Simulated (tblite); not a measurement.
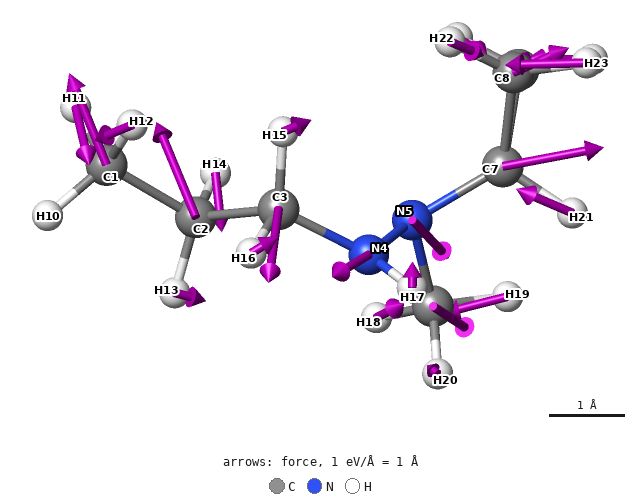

Starting geometry of C$_{7}$H$_{16}$N$_{2}$ with the computed forces as purple arrows. A ball-and-stick model, seen at a tilt.

Computed with tblite 0.8.0, GFN2-xTB geometry optimisation, gas phase. 

Is this structure relaxed? If not, where do the atoms go?

Answer. It isn't relaxed: the largest force vector, on a C atom, is 1.58 eV/Å. The final displacements have little in common with the starting forces (cosine between the two patterns 0.19). An H atom moves most after the best rigid fit: 1.23 Å. By element the largest moves are H 1.23 Å, C 0.68 Å, N 0.50 Å. Some distances before and after: N–N 1.368 → 1.418 Å, C–H 1.119 → 1.080 Å, C–H 1.128 → 1.097 Å, C–N 1.425 → 1.452 Å. Bond angles that change, for instance: C–N–H 118.5° → 110.0°, N–N–H 118.8° → 111.0°, C–C–H 110.5° → 116.8°. Groups turn about C–C by about 50°, C–N by about 45°, C–N by about 35°. After 193 geometry steps the energy has fallen by 0.903 eV.
